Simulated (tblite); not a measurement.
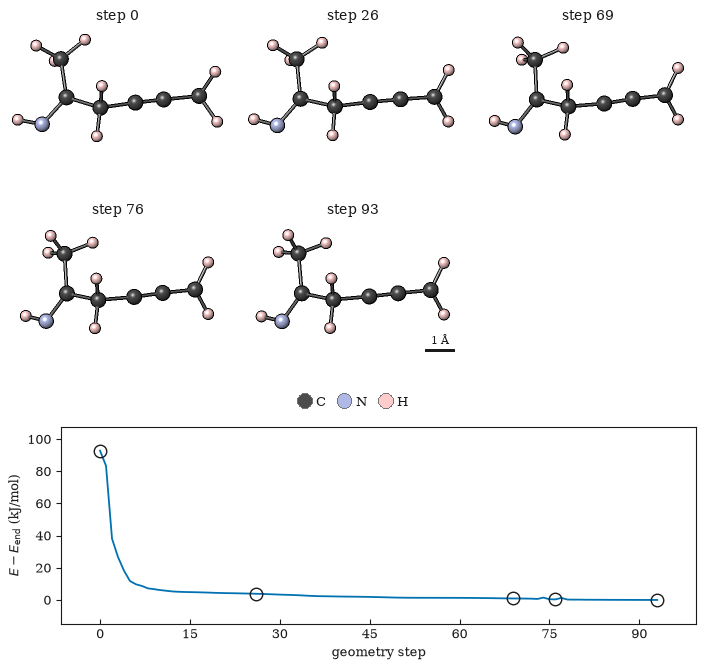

Frames of a relaxation of C6H8N (multiplicity 2), marked on the history of the run. The picture is a ball-and-stick view, seen at a tilt.

Computed with tblite 0.8.0, GFN2-xTB geometry optimisation, gas phase. 

**What happens along the run?**

An H atom moves most after the best rigid fit: 0.68 Å. Largest moves by element: H 0.68 Å, C 0.32 Å, N 0.31 Å. Among the contacts that change: C–C 1.486 → 1.350 Å, C–N 1.294 → 1.255 Å, C–C 1.481 → 1.444 Å, C–C 1.189 → 1.223 Å. Among the angles between lasting bonds that change: C–C–H 107.5° → 120.9°, H–C–H 108.0° → 118.5°, C–C–H 111.9° → 120.6°. Among other motions, groups turn about C–C by about 45°. Over 93 geometry steps the energy falls by 92.8 kJ/mol. The run took 0.49 s on 1 thread of Arm Neoverse V1, on a shared host. From step 0 to 26: a C atom moves most (0.30 Å), energy −89.0 kJ/mol. From step 26 to 69: an H atom moves most (0.39 Å), energy −2.92 kJ/mol. From step 69 to 76: an H atom moves most (0.15 Å), energy −0.58 kJ/mol. From step 76 to 93: an H atom moves most (0.19 Å), energy −0.34 kJ/mol.
